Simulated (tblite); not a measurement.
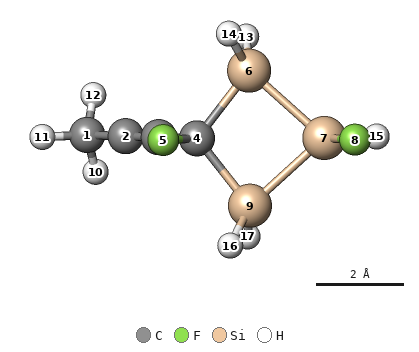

The structure (ball-and-stick view, seen at a tilt; atoms are numbered from 1 in the order of the input). Bond lengths as drawn: C–C 1.20 to 1.45 Å, C–F 1.42 Å, C–H 1.09 Å, C–Si 1.98 Å, F–Si 1.63 Å, H–Si 1.46 to 1.47 Å and Si–Si 2.34 Å.

C4H8F2Si3: frequency calculation

C4H8F2Si3, computed with GFN2-xTB harmonic vibrations, gas phase (tblite 0.8.0).

It belongs to a series of runs on one base structure; here: H on C replaced by propynyl.

**The program's output**
```
mode    cm-1     km/mol
  1       9.3      0.09
  2      16.7      0.02
  3      66.9      0.12
  4      92.9      3.56
  5     129.8     11.04
  6     130.2      6.59
  7     206.3      1.51
  8     216.3      0.09
  9     247.8     10.90
 10     252.2      3.92
 11     286.1      1.91
 12     314.8      8.54
 13     363.2      3.28
 14     373.8     47.32
 15     379.7      7.96
 16     391.6     14.37
 17     423.9      0.86
 18     457.1    190.41
 19     487.3     13.50
 20     499.7      5.39
 21     535.6     42.23
 22     592.5     64.31
 23     659.7    628.42
 24     688.2      7.84
 25     720.3      0.99
 26     767.3    177.39
 27     773.1    436.42
 28     784.5     55.56
 29     872.4     13.78
 30     898.8     46.66
 31    1023.8      5.48
 32    1030.0      5.97
 33    1230.1     69.70
 34    1390.4      1.53
 35    1458.5      5.24
 36    1459.9      4.29
 37    2208.7    132.43
 38    2212.4    244.67
 39    2224.7    487.94
 40    2250.6    205.64
 41    2256.1    445.69
 42    2379.7      3.58
 43    2990.7     25.87
 44    2996.0     31.45
 45    3007.7     30.19
```

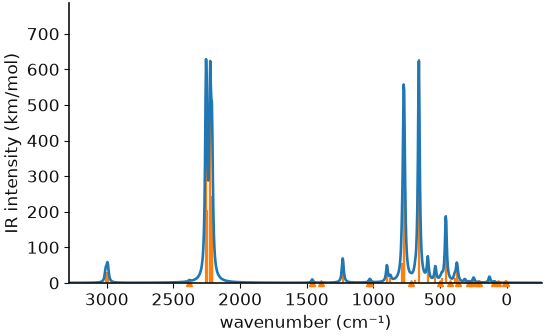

Harmonic infrared spectrum, unscaled: sticks (degenerate modes added up, dark ones marked on the axis) with a Lorentzian envelope of 16 cm⁻¹ full width, scaled to the tallest stick. 45 modes from 9 to 3008 cm⁻¹, none imaginary. The strongest line is at 660 cm⁻¹ (628 km/mol).

This output came from the following input.

**The input**
```
{"job": {"kind": "ir", "xc": "GFN2-xTB", "basis": "xTB"}, "charge": 0, "multiplicity": 1}
C      3.603839     0.066459     0.013533
C      2.175274     0.278437     0.101355
C      0.984354     0.427193     0.160317
C     -0.428629     0.633324     0.245945
F     -0.670071     1.888858     0.869443
Si    -1.405077    -0.729181     1.298264
Si    -2.818166    -0.919818    -0.556531
F     -4.334474    -0.383594    -0.306885
Si    -1.370342     0.661357    -1.494569
H      3.901553    -0.071635    -1.026319
H      4.128791     0.931887     0.417409
H      3.890585    -0.816961     0.584850
H     -0.509603    -1.856019     1.584429
H     -1.803861    -0.141829     2.578093
H     -3.140565    -2.196578    -1.194702
H     -1.752024     2.040101    -1.803314
H     -0.458584     0.200030    -2.548438
```

The first line tells a small driver script what to run in tblite; the rest is the geometry in Å.

Command:
```bash
OMP_NUM_THREADS=1 python <driver script> task.json out
```

**Summary**

| quantity | value |
| --- | --- |
| outcome | converged |
| total energy | −741.4257 eV |
| zero-point energy | 61.1250 kcal/mol |
| hardware | 1 CPU thread, shared host |
| wall time | 1.5 s |
| peak memory | 0.18 GiB |

Hardware: one thread of Arm Neoverse N1. The machine was shared with other jobs.
